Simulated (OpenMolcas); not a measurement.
## C₂H₃N: single-point calculation (part 2 of 2)

Continued. System: C₂H₃N (isocyanomethane), SMILES [C-]#[N+]C. Method: CASSCF/ANO-R1, sfX2C (OpenMolcas 26.06). The geometry comes from this level: PBE0-D4/def2-TZVP.

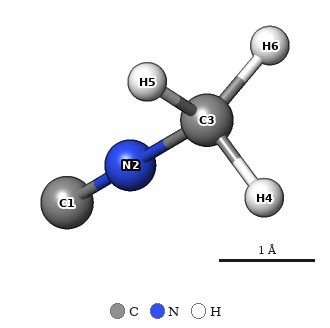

*The structure as given in the input (ball-and-stick view, seen at a tilt; atoms are numbered from 1 in the order of the input).*

## Output, continued
```
          iter iter root      energy       change     param      element    value   shift minimum  type update hh:mm:ss
 Nr of preliminary CI iterations:   1
 ###############################################################################
 ###    WARNING: Large orbital rotation.                                     ###
 ###############################################################################
      Molecular orbital  12 of symmetry 1 MO space 2  weight is    0.417574
 ###############################################################################
 ###    WARNING: Large orbital rotation.                                     ###
 ###############################################################################
      Molecular orbital  13 of symmetry 1 MO space 2  weight is    0.096536
 ###############################################################################
 ###    WARNING: Large orbital rotation.                                     ###
 ###############################################################################
      Molecular orbital  14 of symmetry 1 MO space 2  weight is    0.244402
 ###############################################################################
 ###    WARNING: Large orbital rotation.                                     ###
 ###############################################################################
      Molecular orbital  15 of symmetry 1 MO space 2  weight is    0.178093
 ###############################################################################
 ###    WARNING: Large orbital rotation.                                     ###
 ###############################################################################
      Molecular orbital  16 of symmetry 1 MO space 3  weight is    0.219886
 ###############################################################################
 ###    WARNING: Large orbital rotation.                                     ###
 ###############################################################################
      Molecular orbital  17 of symmetry 1 MO space 3  weight is    0.315957
 ###############################################################################
 ###    WARNING: Large orbital rotation.                                     ###
 ###############################################################################
      Molecular orbital  30 of symmetry 1 MO space 3  weight is    0.482780
        1   1   44    1  -131.99710719    0.00E+00   7.09E-01*  14  17 1 -3.41E-03*  0.00   0.00    SX    NO    0:00:00
        2   5   25    1  -132.06931255   -7.22E-02*  2.40E-01*   9  34 1 -3.18E-02*  0.00   0.00    SX    NO    0:00:00
        3   4   10    1  -132.09581140   -2.65E-02*  6.79E-02    9  34 1 -1.20E-02*  0.00   0.00    SX    NO    0:00:00
        4   3   11    1  -132.09890228   -3.09E-03* -2.46E-02    9  34 1 -2.99E-03*  0.00   0.00    SX    NO    0:00:00
        5   3   10    1  -132.09958980   -6.88E-04* -2.53E-02    4  11 1 -1.61E-03*  0.00   2.23    LS   YES    0:00:00
        6   4   10    1  -132.09995466   -3.65E-04* -3.95E-02    8  53 1  2.28E-03*  0.00   1.50    QN   YES    0:00:00
        7   4   10    1  -132.10037041   -4.16E-04* -1.45E-01*   4  11 1 -1.78E-03*  0.00   2.50    QN   YES    0:00:00
        8   5   11    1  -132.10211282   -1.74E-03* -1.10E-01*  11  30 1 -4.36E-03*  0.00   2.50    LS   YES    0:00:00
        9   4   13    1  -132.10379548   -1.68E-03*  1.91E-01*  11  30 1 -7.28E-03*  0.00   2.50    QN   YES    0:00:00
       10   4   15    1  -132.10361361    1.82E-04*  7.14E-02   11  21 1 -2.17E-02*  0.00   0.49    SX   YES    0:00:00
       11   5   13    1  -132.10738718   -3.77E-03*  7.55E-02   11  21 1 -1.30E-02*  0.00   2.50    LS   YES    0:00:00
       12   3   14    1  -132.10993954   -2.55E-03* -1.22E-01*   4  15 1 -8.26E-03*  0.00   2.01    QN   YES    0:00:00
       13   4   12    1  -132.11251138   -2.57E-03* -8.06E-02    4  15 1 -9.40E-03*  0.00   1.90    QN   YES    0:00:00
       14   3   12    1  -132.11394042   -1.43E-03*  4.00E-02   11  21 1  5.87E-03*  0.00   1.50    QN   YES    0:00:00
       15   3   12    1  -132.11438694   -4.47E-04* -2.10E-02   11  21 1  3.88E-03*  0.00   1.45    QN   YES    0:00:00
       16   3   11    1  -132.11451175   -1.25E-04*  1.20E-02    5  15 1 -1.15E-03*  0.00   1.37    QN   YES    0:00:00
       17   3   10    1  -132.11453596   -2.42E-05* -3.05E-03    5  15 1 -6.35E-04*  0.00   1.26    QN   YES    0:00:00
       18   3    9    1  -132.11454005   -4.09E-06* -1.83E-03   11  21 1 -3.40E-04*  0.00   1.27    QN   YES    0:00:00
       19   3    9    1  -132.11454093   -8.77E-07* -6.16E-04    4  15 1 -1.01E-04*  0.00   1.18    QN   YES    0:00:00
       20   3    8    1  -132.11454106   -1.37E-07*  1.75E-04    4  15 1 -7.92E-05   0.00   1.17    QN   YES    0:00:00
       21   3    7    1  -132.11454108   -1.76E-08* -8.27E-05    4  15 1 -1.60E-05   0.00   1.25    QN   YES    0:00:00
       22   1    6    1  -132.11454108   -2.54E-09  -3.65E-05    4  15 1  7.39E-06   0.00   1.21    QN   YES    0:00:00
      Convergence after 22 iterations
       23   1    6    1  -132.11454108   -7.08E-10  -3.65E-05    4  15 1  5.89E-06   0.00   1.21    QN   YES    0:00:00

      ************************************************************************************************************************
                                                      Wave function printout:
                       occupation of active orbitals, and spin coupling of open shells (u,d: Spin up or down)
      ************************************************************************************************************************

      Note: transformation to natural orbitals
      has been made, which may change the order of the CSFs.

      printout of CI-coefficients larger than  0.05 for root  1
      energy=    -132.114541
      conf/sym  11111111     Coeff  Weight
             1  22220000  -0.96880 0.93857
            36  22ud00ud  -0.05511 0.00304
            45  2u2d0u0d  -0.05514 0.00304
            63  22020020   0.10571 0.01117
            72  2ud20ud0   0.09284 0.00862
            90  20220200   0.10595 0.01123
           108  02222000   0.07767 0.00603
           138  2uu20dd0  -0.08122 0.00660

      Natural orbitals and occupation numbers for root  1
      sym 1:   1.982791   1.953220   1.952850   1.984149   0.017543   0.046584   0.046745   0.016119

      ************************************************************************************************************************
      *                                                    Final results                                                     *
      ************************************************************************************************************************

++    Final optimization conditions:
      ------------------------------

      Average CI energy                            -132.11454108
      RASSCF energy for state  1                   -132.11454108
      Super-CI energy                                -0.00000000
      RASSCF energy change                            0.00000000
      Max change in MO coefficients               3.302E-05
      Max non-diagonal density matrix element    -3.648E-05
      Maximum BLB matrix element                  5.891E-06
      (orbital pair   4,  15 in symmetry   1)
      Norm of electronic gradient            1.173E-05
--

      Final state energy(ies):
      ------------------------

::    RASSCF root number  1 Total energy:   -132.11454108
      Von Neumann Entropy (Root   1) =  0.45969

      Mulliken population analysis for root number:  1
      -----------------------------------------------

++    Molecular charges:
      ------------------

      Mulliken charges per centre
      ---------------------------

                C1      N2      C3      H4      H5      H6
      Total    6.2015  6.9843  6.0155  0.9300  0.9387  0.9300

      N-E     -0.2015  0.0157 -0.0155  0.0700  0.0613  0.0700

      Total electronic charge=   22.000000

      Total            charge=   -0.000000
--

      Expectation values of various properties for root number:  1
      -----------------------------------------------------------

++    Molecular properties:
      ---------------------

      Charge (e):
                      =   -0.0000
      Dipole Moment (debye):
      Origin of the operator (angstrom)=    0.2778   -0.5989    0.3072
                   X= -1.5901E+00               Y=  3.3856E+00               Z= -1.7247E+00           Total=  4.1189E+00
      Quadrupole Moment (debye*angstrom):
      Origin of the operator (angstrom)=    0.2778   -0.5989    0.3072
                  XX= -1.8113E+01              XY=  1.0176E+00              XZ= -5.1497E-01              YY= -1.9898E+01
                  YZ=  1.1854E+00              ZZ= -1.8260E+01
      In traceless form (debye*angstrom)
                  XX=  9.6571E-01              XY=  1.5263E+00              XZ= -7.7246E-01              YY= -1.7115E+00
                  YZ=  1.7781E+00              ZZ=  7.4575E-01
--

      LoProp population analysis for root number:  1
      -----------------------------------------------

++    LoProp analysis:
      ----------------

++    Static properties:
      ------------------

      LoProp Charges per center

                   C1       N2       C3       H4       H5       H6
      Nuclear      6.0000   7.0000   6.0000   1.0000   1.0000   1.0000
      Electronic  -6.2021  -7.0063  -6.6248  -0.7212  -0.7244  -0.7212

      Total       -0.2021  -0.0063  -0.6248   0.2788   0.2756   0.2788
--

      Natural Bond Order analysis for root number:  1

++    Natural Bond Order analysis
      ---------------------------
      Based on LoProp computed density
      -------------------------------------------------------------------------------------
      Atom A       Atom B       Bond Order | Atom A       Atom B       Bond Order
        C3           H4             0.779  |   C3           H6             0.783
      -------------------------------------------------------------------------------------
      NBO located      3.123 electrons involved in    2 bonds.
      NBO located      0.996 non-bonded electrons on atom C1
      NBO located      0.996 non-bonded electrons on atom N2
      NBO located      0.982 non-bonded electrons on atom C3
      The remaining    7.049 electrons are to be considered as diffuse
--

--

      Average orbitals are written to the RASORB file
      Natural orbitals for root   1 are written to the RASORB.1 file
      Spin density orbitals for root   1 are written to the SPDORB.1 file

--- Stop Module: rasscf /rc=_RC_ALL_IS_WELL_ ---
--- Module rasscf spent 2 seconds ---

.##################.
.# Happy landing! #.
.##################.

    Timing: Wall=5.75 User=4.97 System=0.77
```

The run was set up as follows.

## Input file
```
* C2H3N CASSCF
>>> EXPORT MOLCAS_PRINT=2
&gateway
coord=mol.xyz
basis=ANO-R1
group=NoSym
&seward
&rasscf
fileorb=$CurrDir/step1.ScfOrb
spin=1
nactel=8 0 0
inactive=7
ras2=8
orblisting=Nothing
orbappear=Compact
```

## File mol.xyz
```
6

C      0.799440    -1.723200     0.884040
N      0.355210    -0.765800     0.392860
C     -0.182520     0.393390    -0.201820
H     -1.130780     0.156250    -0.686030
H      0.510850     0.783150    -0.948300
H     -0.352210     1.156210     0.559240
```

Launch command:
```bash
export MOLCAS_MEM=1860
pymolcas step2.input > step2.log
```

## Results in brief

- outcome: converged
- total energy: −132.114541 hartree
- CASSCF energy: −132.114541 hartree
- basis functions: 57
- hardware: 1 thread of Arm Neoverse V1, 24 GiB of memory available, shared host
- wall time: 6 s
- peak memory: 0.4 GiB

## Notes

Also noted for this run: an active orbital turned away from the chosen space.
